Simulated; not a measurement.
# MnSe2: from a guess to a relaxed structure

The task: take a trial cell of MnSe2 to zero force and stress.

Method: DFT PBE, scalar-relativistic, plane waves, PAW.

1 further run of the same task is left out (it didn't finish).

### Step 1. The system as given

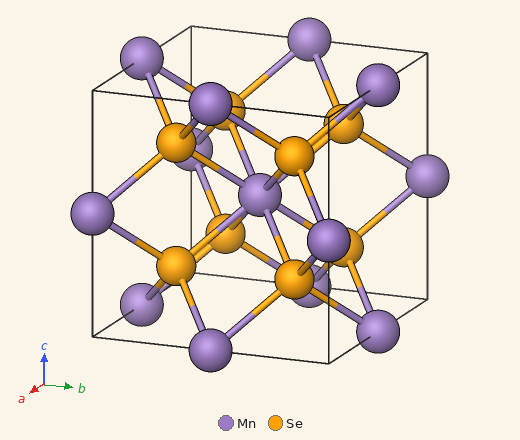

The starting structure, seen slightly off an axis (manganese light purple, selenium orange). The cell drawn here is the conventional one.

Coordinates:

```
CELL_PARAMETERS angstrom
0.00000 3.38583 3.38583
3.38583 0.00000 3.38583
3.38583 3.38583 0.00000
ATOMIC_POSITIONS crystal
Mn 0.50000 0.50000 0.50000
Se 0.25000 0.25000 0.25000
Se 0.75000 0.75000 0.75000
```

A structure generator made this guess: random cell by space group and Wyckoff sites (Fm-3m, No. 225). Lengths come from tabulated atomic sizes and are only a guess.

### Step 2. Probe: one point on a coarse mesh

input.yaml reads:

```yaml
crystal:
  lattice:
    - [0.0, 3.38583471, 3.38583471]
    - [3.38583471, 0.0, 3.38583471]
    - [3.38583471, 3.38583471, 0.0]
  atoms:
    - { symbol: Mn, position: [0.5, 0.5, 0.5], spin: 4.0 }
    - { symbol: Se, position: [0.25, 0.25, 0.25] }
    - { symbol: Se, position: [0.75, 0.75, 0.75] }
basis:
  ecutwfc: 420
kpoints:
  mp_grid: { grid: [4, 4, 4] }
hamiltonian:
  xc: pbe
scf:
  occupations: { method: gaussian, width: 0.1 }
  lower_state_search: "off"
output:
  forces: true
  stress: true
  eigenvalues: true
  populations: true
magnetization:
  spin_polarized: true
```

On the command line:

```sh
$ dft run input.yaml --threads 1 --pin off --max-ram 2048MiB --backend cpu --events-out ev --progress --plain --runs-dir out
```

The log of the run, shortened:

```text
[...]
SCF converged after 13 iterations
Magnetization: 3.2828 μB (25.1414 up, 21.8586 down)
Absolute magnetization: 5.2035 μB (∫|ρ↑−ρ↓|, with the PAW one-centre terms)
Spin contamination: 0.7896 ħ² per cell (⟨S²⟩ above its minimum at these occupations)
Per-site moments (μB) at R_I (Å): [(4.090752553012945, 1.2095402846484857), (-0.40399677799437034, 1.209540284648486), (-0.4039967779943711, 1.2095402846484857)]
Free energy (F): -14836.749827 eV
[...]
E sigma→0 (E₀):  -14836.739556 eV
Entropy (-TS):   -0.020544 eV (-6.848 meV/atom)
Fermi energy:    7.014939 eV
[...]
--- Forces (eV/Å), atoms counted from 1 ---
  atom   1  Mn     0.00000000    -0.00000000    -0.00000000
  atom   2  Se     0.00000000    -0.00000000    -0.00000000
  atom   3  Se     0.00000000    -0.00000000     0.00000000
[...]
--- Stress (GPa, compression-positive) ---
       -9.204571       0.000000       0.000000
        0.000000      -9.204571       0.000000
        0.000000      -0.000000      -9.204571
  P = ⅓ Tr σ = -9.2046 GPa (-92.046 kbar)
--- Band table (eV; the first three rows and the last of 16) ---
[...]
--- Löwdin populations: 3 sites ---
  site symbol       q [e]    m [muB]
     0     Mn     14.0094     4.2510
     1     Se     16.4132    -0.4987
     2     Se     16.4132    -0.4987
  spilling = 0.003494 (of n_electrons = 47.000000)
```

Run time: 4.5 s. Hardware: 1 thread of Arm Neoverse V1, shared host; peak memory 0.34 GiB.

Per atom:

```
atom  moment in the atom's sphere (μB)  Löwdin electrons
 Mn1                              4.09             14.01
 Se2                             -0.40             16.41
 Se3                             -0.40             16.41
```

The Löwdin counts miss 0.16 of the 47 electrons, which the atomic orbitals do not span, so they are no charges.

From the probe: pressure -9.2 GPa, largest force 0.00 eV/Å, gap on this mesh none (metal). A guess like this is first relaxed loosely on the coarse mesh.

### Step 3. A loose first relaxation

Edit input.yaml of step 2 so:

```diff
@@ -25 +25,6 @@
   spin_polarized: true
+relax:
+  adjacent_minimum: "off"
+  f_tol: 0.04
+  max_steps: 70
+  cell: { stress_tol: 0.4 }
```

On the command line:

```sh
$ dft run input.yaml --threads 1 --pin off --max-ram 2048MiB --backend cpu --events-out ev --progress --plain --runs-dir out
```

The log of the run:

```text
Warning: RAYON_NUM_THREADS=1 ignored (pool sized by the plan → 1); use --threads N
Engine: dft, aarch64-unknown-linux-gnu
Pseudopotentials: kind: paw
Pseudopotential: Mn, paw, valence charge 15, recommended cutoff 420 eV (normal), Mn.paw
Pseudopotential: Se, paw, valence charge 16, recommended cutoff 420 eV (normal), Se.paw
Functional definition: PBE
  parameter kappa = 0.804
  parameter beta = 0.06672455060314922
  exchange = pbe_x(kappa = kappa, mu = beta*pi^2/3)
  correlation = pbe_c(beta = beta)
Crystal: 3 atoms, lattice volume = 77.630 Å³
Basis set: ecut = 420 eV, 1471 PW (Γ), exchange–correlation on 72×72×72 points (8 copies of the dense FFT grid, shifted against one another)
Bands: 31, of which v1, the nominal top of the filled ones, is band 24 counted from 1 (23 counted from 0)
Symmetry: 48 space group operations
Space group: Fm-3m (ITA 225), of the structure as read, at distance tolerance 4.3e-5 Å
Magnetic group: BNS 225.116 (UNI 1618), of the structure as read, at distance tolerance 4.3e-5 Å
k-points: 8 of 64
Non-local potential: Mn, projectors of the file, l = 0: 3, l = 1: 2, l = 2: 3, l = 3: 1
Non-local potential: Se, projectors of the file, l = 0: 2, l = 1: 2, l = 2: 3, l = 3: 1
PAW form: soft (Blöchl's): semilocal exchange-correlation on the pseudo side does not see the compensation charge
PAW one-centre angular grid: Mn, 590 points (default); XC on 64 Gauss nodes
PAW one-centre angular grid: Se, 590 points (default); XC on 64 Gauss nodes
Initial density: superposition of atomic densities (chi_scale 0.1, normalization cell, long waves kept (reshape's long-wave potential 0.00 eV rms))
Starting moments: Σ|m| = 4 μB on 1 of 3 sites
Initial wavefunctions: pseudopotential atomic-orbital guess
Functional: x = pbe(κ = 0.804, μ = 0.2195149727645171), c = pbe(β = 0.06672455060314922)
SCF iter   1: F=—  HF=-14842.064591 eV  |F-HF|=—  |Δ(HF+E_count)|=         —  Δρ=2.47e-1 (↑7.08e-2 ↓2.47e-1)  dr2=1.01e2  dr2_m=6.16e0  M=1.430 μB ∫|m|=1.464 μB  β_m=0.30  ethr=3.10e-3  ⟨swp⟩=4.6  Hψ=1722  notcnv=0
preconditioner: auto → Kerker (q_TF=auto, 2.509 Å⁻¹)  [metal: Δε(μ)=0.035 eV  Ē_g=8.473 eV  σ=0.100 eV  W_gap=0.19  n_scr=14 (ndim 8)  ℏωp=18.4 eV  f_vac=0.079  D(μ)=5.34/eV (n_scr^D=58)]
spin=Collinear: Kerker preconditioning applied to the charge; magnetization (m = ρ↑ − ρ↓) channel mixes plain (no charge-response kernel on spin).
SCF iter   2: F=—  HF=-14840.905388 eV  |F-HF|=—  |Δ(HF+E_count)|=    1.16e0  Δρ=1.51e-1 (↑1.51e-1 ↓7.49e-2)  dr2=3.72e1  dr2_m=1.25e0  M=3.000 μB ∫|m|=3.715 μB  β_m=0.30  ethr=3.10e-3  ⟨swp⟩=3.9  Hψ=1243  notcnv=0  defer=38
preconditioner: auto → none  [insulator: Δε(μ)=0.446 eV  Ē_g=8.859 eV  σ=0.100 eV  W_gap=0.96  n_scr=14 (ndim 8)  ℏωp=18.4 eV  f_vac=0.066  D(μ)=0.52/eV (n_scr^D=0)  ε∞_Penn≈5.3]
SCF iter   3: F=—  HF=-14836.961947 eV  |F-HF|=—  |Δ(HF+E_count)|=    3.94e0  Δρ=4.19e-2 (↑2.64e-2 ↓4.19e-2)  dr2=2.88e0  dr2_m=9.72e-2  M=3.282 μB ∫|m|=4.741 μB  β_m=0.30  ethr=3.10e-3  ⟨swp⟩=3.4  Hψ=1177  notcnv=0  defer=25
Mixer restart at iter 3: flushing history
spin-set hold released at iteration 3 (the charge has settled, or the pull on large starting moments outlasts its swing): the magnetisation degrees of freedom join the quasi-Newton model from the next iteration; the mixer history was flushed
SCF iter   4: F=—  HF=-14837.739929 eV  |F-HF|=—  |Δ(HF+E_count)|=   7.78e-1  Δρ=8.58e-2 (↑4.86e-2 ↓8.58e-2)  dr2=1.88e1  dr2_m=3.04e-1  M=2.561 μB ∫|m|=3.606 μB  β_m=0.16  ethr=3.10e-3  ⟨swp⟩=3.1  Hψ=1118  notcnv=0  defer=36  recentre
SCF iter   5: F=—  HF=-14836.713516 eV  |F-HF|=—  |Δ(HF+E_count)|=    1.03e0  Δρ=3.03e-2 (↑8.93e-3 ↓3.03e-2)  dr2=7.19e-1  dr2_m=1.38e-1  M=3.308 μB ∫|m|=4.815 μB  β_m=0.18  ethr=3.10e-3  ⟨swp⟩=2.9  Hψ=887  notcnv=0  defer=35
SCF iter   6: F=—  HF=-14836.676215 eV  |F-HF|=—  |Δ(HF+E_count)|=   3.73e-2  Δρ=1.85e-2 (↑9.43e-3 ↓1.85e-2)  dr2=7.36e-2  dr2_m=1.23e-1  M=3.315 μB ∫|m|=4.890 μB  β_m=0.32  ethr=1.53e-3  ⟨swp⟩=2.1  Hψ=722  notcnv=0  defer=37
SCF iter   7: F=—  HF=-14836.728755 eV  |F-HF|=—  |Δ(HF+E_count)|=   5.25e-2  Δρ=1.18e-2 (↑3.72e-3 ↓1.18e-2)  dr2=5.58e-2  dr2_m=3.79e-2  M=3.293 μB ∫|m|=5.036 μB  β_m=0.44  ethr=1.57e-4  ⟨swp⟩=2.0  Hψ=612  notcnv=0  defer=37
SCF iter   8: F=—  HF=-14836.748679 eV  |F-HF|=—  |Δ(HF+E_count)|=   1.99e-2  Δρ=3.32e-3 (↑9.60e-4 ↓3.32e-3)  dr2=6.27e-3  dr2_m=3.11e-3  M=3.283 μB ∫|m|=5.181 μB  β_m=0.69  ethr=1.19e-4  ⟨swp⟩=2.0  Hψ=649  notcnv=0  defer=37
SCF iter   9: F=—  HF=-14836.749503 eV  |F-HF|=—  |Δ(HF+E_count)|=   8.24e-4  Δρ=1.62e-3 (↑8.58e-4 ↓1.62e-3)  dr2=6.47e-4  dr2_m=1.09e-3  M=3.283 μB ∫|m|=5.215 μB  β_m=0.84  ethr=1.33e-5  ⟨swp⟩=1.1  Hψ=534  notcnv=0  defer=37
SCF iter  10: F=—  HF=-14836.749794 eV  |F-HF|=—  |Δ(HF+E_count)|=   2.90e-4  Δρ=5.50e-4 (↑5.50e-4 ↓4.06e-4)  dr2=1.35e-5  dr2_m=1.59e-4  M=3.283 μB ∫|m|=5.234 μB  β_m=0.92  ethr=1.38e-6  ⟨swp⟩=1.6  Hψ=535  notcnv=0  defer=37
SCF iter  11: F=—  HF=-14836.749826 eV  |F-HF|=—  |Δ(HF+E_count)|=   3.26e-5  Δρ=2.42e-4 (↑1.07e-4 ↓2.42e-4)  dr2=1.73e-5  dr2_m=2.12e-5  M=3.283 μB ∫|m|=5.237 μB  β_m=0.75  ethr=2.87e-8  ⟨swp⟩=2.0  Hψ=852  notcnv=0  defer=37
SCF iter  12: F=—  HF=-14836.749827 eV  |F-HF|=—  |Δ(HF+E_count)|=   8.54e-7  Δρ=3.21e-5 (↑1.78e-5 ↓3.21e-5)  dr2=1.60e-6  dr2_m=2.38e-7  M=3.283 μB ∫|m|=5.241 μB  β_m=0.75  ethr=2.87e-8  ⟨swp⟩=2.0  Hψ=712  notcnv=0  defer=37
SCF iter  13: F=-14836.749827 eV  HF=-14836.749827 eV  |F-HF|=1.74e-8  |Δ(HF+E_count)|=   1.87e-7  Δρ=5.06e-6 (↑5.06e-6 ↓4.35e-6)  dr2=3.78e-8  dr2_m=1.08e-8  M=3.283 μB ∫|m|=5.240 μB  ethr=2.13e-10  ⟨swp⟩=7.4  Hψ=2263  notcnv=0
SCF 1 converged in 13 iterations: F = -14836.749827 eV  dr2 = 3.78e-8
relax step   1: F+E_penalty+E_count = -14836.74982746 eV  Δ(F+E_penalty+E_count) = +0.000e0 eV  max|allowed force component| = 5.011e-18 eV/Å  Δτ_max = 0.0000 Å  P = -9.205 GPa  Ω = 77.630 Å³  (13 SCF iters, dr2 threshold 1.00e-7 eV, accepted)
[... 19 lines left out ...]
relax step   2: F+E_penalty+E_count = -14837.25125605 eV  Δ(F+E_penalty+E_count) = -5.014e-1 eV  max|allowed force component| = 4.568e-17 eV/Å  Δτ_max = 0.0000 Å  P = -4.784 GPa  Ω = 66.821 Å³  energy of the carried Pulay correction = +1.388e-3 eV  (9 SCF iters, dr2 threshold 3.00e-7 eV, accepted)
[... 19 lines left out ...]
relax step   3: F+E_penalty+E_count = -14837.29377463 eV  Δ(F+E_penalty+E_count) = -4.252e-2 eV  max|allowed force component| = 4.009e-17 eV/Å  Δτ_max = 0.0000 Å  P = +4.184 GPa  Ω = 58.108 Å³  energy of the carried Pulay correction = +2.669e-3 eV  (10 SCF iters, dr2 threshold 3.00e-7 eV, accepted)
[... 13 lines left out ...]
relax step   4: F+E_penalty+E_count = -14837.33745035 eV  Δ(F+E_penalty+E_count) = -4.368e-2 eV  max|allowed force component| = 5.281e-17 eV/Å  Δτ_max = 0.0000 Å  P = -0.397 GPa  Ω = 61.872 Å³  energy of the carried Pulay correction = +2.096e-3 eV  (8 SCF iters, dr2 threshold 3.00e-7 eV, accepted)
[... 12 lines left out ...]
relax step   5: F+E_penalty+E_count = -14837.33506915 eV  Δ(F+E_penalty+E_count) = +2.381e-3 eV  max|allowed force component| = 4.086e-17 eV/Å  Δτ_max = 0.0000 Å  P = -0.395 GPa  Ω = 61.872 Å³  stress off target by 3.95e-1 GPa  SCF on the basis re-selected at this cell (its energy is not comparable with the rows above)  (7 SCF iters)
basis re-selected at this cell: Δ(F+E_penalty+E_count) = +2.381e-3 eV, ΔP = +0.002 GPa vs the last step (what re-selecting the basis moved, of the pressure what is left beyond the Pulay correction that the steps carried, after the strain that the cell walked since its last selection, with what the two solves' SCF thresholds leave and, on support functions, any second-order correction that the steps lacked; it is no measure of the basis error at this ecutwfc). The dense FFT grid was sized anew with the basis: this SCF ran on 30×30×30 points, the steps before it on 36×36×36, so part of this shift can come from that change (see relax.cell in the input reference). This SCF's stress stands 3.95e-1 GPa from its target on what of the cell is left free (relax.cell.stress_tol is 4.00e-1 GPa) and its largest allowed force component is 4.09e-17 eV/Å (relax.f_tol is 4.00e-2 eV/Å): within both
SCF converged after 7 iterations
Magnetization: 3.2812 μB (25.1406 up, 21.8594 down)
Absolute magnetization: 4.2608 μB (∫|ρ↑−ρ↓|, with the PAW one-centre terms)
Spin contamination: 0.3707 ħ² per cell (⟨S²⟩ above its minimum at these occupations)
Per-site moments (μB) at R_I (Å): [(3.5686669514639076, 1.1214384968330662), (-0.20330031719005195, 1.1214384968330668), (-0.20330031719005184, 1.1214384968330662)]
Free energy (F): -14837.335069 eV
Harris-Foulkes:  -14837.335069 eV  (|F-HF|=5.28e-11)
Internal energy: -14837.321262 eV  (E = F + TS)
E sigma→0 (E₀):  -14837.328165 eV
Entropy (-TS):   -0.013808 eV (-4.603 meV/atom)
Fermi energy:    10.554359 eV
--- Per-component energies (eV) ---
  E_band       = -1011.223357
  E_kinetic    = 536.708842
  E_local      = -6776.155485  (includes V_loc(G=0)·N_el)
  E_nonlocal   = -941.544955
  E_hartree    = 3188.870433
  E_xc         = -319.814403
  E_vxc        = -338.756585  (∫ρ·V_xc dr)
  E_paw        = -5127.782685  (= ΣΔE_a)
  E_vpaw       = 130.785526  (= ΣTr[D̂ρ^β])
  E_aug_tail   = -0.001230  (compensation charges beyond the density's cutoff)
  E_ewald      = -5397.601778
  E_smearing   = -0.013808  (= −TS)
  E_closure    = -0.000000  (closes the sum)
  Σ components = -14837.335069   (vs F -14837.335069, Δ=0.00e0)
--- Forces (eV/Å), atoms counted from 1 ---
  atom   1  Mn     0.00000000    -0.00000000     0.00000000
  atom   2  Se     0.00000000     0.00000000     0.00000000
  atom   3  Se    -0.00000000    -0.00000000    -0.00000000
  max |Σ_I F_I| component: 1.62e-17 eV/Å
--- Stress (GPa, compression-positive) ---
       -0.394970      -0.000000      -0.000000
       -0.000000      -0.394970      -0.000000
       -0.000000      -0.000000      -0.394970
  P = ⅓ Tr σ = -0.3950 GPa (-3.950 kbar)
--- Band table (eV; the first three rows and the last of 16) ---
  k-point 0 ↑: bands = ["-70.8910", "-39.6336", "-39.6336", "-39.6336", "-37.4368", "-37.4368", "-37.4337", "-37.4337", "-37.4337", "-37.4311", "-37.4311", "-37.4311", "-37.4257", "-37.4257", "-4.3046", "-0.4741", "5.6468", "5.6468", "5.6468", "7.6824", "7.6824", "10.2811", "10.2811", "10.2811", "10.2854", "10.2854", "10.2854", "13.9520", "14.3059", "14.3059", "14.3059"]
[... 3 lines left out ...]
--- Relaxed structure (4 steps of the walk, 4 accepted, 1 SCFs on fresh bases) ---
  F+E_penalty+E_count = -14837.33506915 eV   max|allowed force component| = 4.086e-17 eV/Å   (the final SCF, on the basis selected at the relaxed cell)
  cell:  # Å, volume = 61.8718 Å³
    - [2.4967322961188387e-33, 3.139213663157238, 3.139213663157238]
    - [3.139213663157238, 1.3025044759089351e-33, 3.139213663157238]
    - [3.139213663157238, 3.139213663157238, 1.511096268505598e-33]
  atoms:
    - { symbol: Mn, position: [0.5, 0.5, 0.5] }
    - { symbol: Se, position: [0.25, 0.25, 0.25] }
    - { symbol: Se, position: [0.7499999999999999, 0.7499999999999999, 0.7499999999999999] }
--- Löwdin populations: 3 sites ---
  site symbol       q [e]    m [muB]
     0     Mn     14.1168     3.7534
     1     Se     16.3469    -0.2536
     2     Se     16.3469    -0.2536
  spilling = 0.004031 (of n_electrons = 47.000000)
```

Run time: 17 s. Hardware: 1 thread of Arm Neoverse V1, shared host; peak memory 0.36 GiB.

The steps of the relaxation:

```
step  E - E(step 1) (eV/cell)  largest force component (eV/Å)  pressure (GPa)  volume (Å³)
   1                   0.0000                          0.0000           -9.20        77.63
   2                  -0.5014                          0.0000           -4.78        66.82
   3                  -0.5439                          0.0000            4.18        58.11
   4                  -0.5876                          0.0000           -0.40        61.87
   5                  -0.5852                          0.0000           -0.39        61.87
```

Step 1 is the start. Step 5 repeats the geometry before it on a plane-wave basis chosen anew for that cell, so its energy need not be comparable with the rows above.

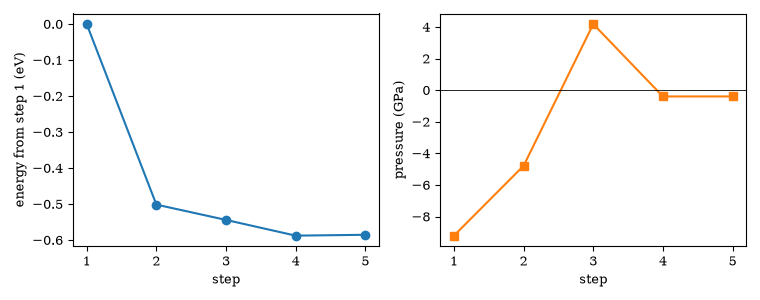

Energy and pressure along the relaxation.

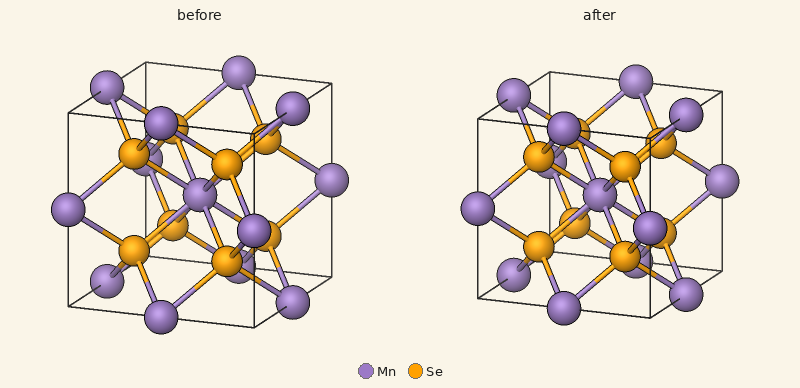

The structure before (left) and after (right) the relaxation, drawn at the same scale.

Lengths and angles in the start's conventional setting:

|  | before | after | change |
| --- | --- | --- | --- |
| a (Å) | 6.772 | 6.278 | -7.3 % |
| b (Å) | 6.772 | 6.278 | -7.3 % |
| c (Å) | 6.772 | 6.278 | -7.3 % |
| volume (Å³/atom) | 25.88 | 20.62 | -20.3 % |
| shortest distance (Å) | 2.932 | 2.719 | -7.3 % |
| space group (0.01 Å) | Fm-3m | Fm-3m | same |

The run keeps the 48 symmetry operations of the start, so it could not have lowered the symmetry.

Site by site:

```
atom  moment in the atom's sphere (μB)  Löwdin electrons
 Mn1                              3.57             14.12
 Se2                             -0.20             16.35
 Se3                             -0.20             16.35
```

The Löwdin counts miss 0.19 of the 47 electrons, which the atomic orbitals do not span, so they are no charges.

(Continued in part 2 of 2.)
